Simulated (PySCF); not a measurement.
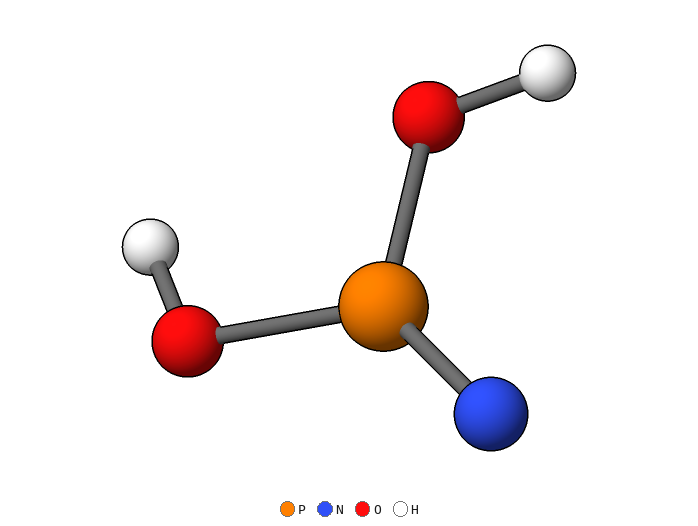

Computed geometry: PBE0/def2-TZVP optimisation. Properties computed with RKS-based PBE0, P def2-TZVP, N def2-TZVP, O def2-TZVP, H def2-TZVP; non-relativistic; density fitting (PySCF 2.14.0).

Estimate the HOMO energy (Kohn–Sham orbital).

Answer. −7.47 eV.

Estimate the ideal-gas entropy at 298 K (rigid rotor, harmonic).

Answer. 290.4 J/(mol K).

Give the LUMO energy (Kohn–Sham orbital) at this level.

Answer. −1.33 eV.

Give the mean static polarisability at this level.

Answer. 35.6 bohr³.

Time and hardware: the PySCF run behind this (6 atoms in its input) took 79 s of wall time on 4 threads of Arm Neoverse V2. The host was shared, so the time is rough.
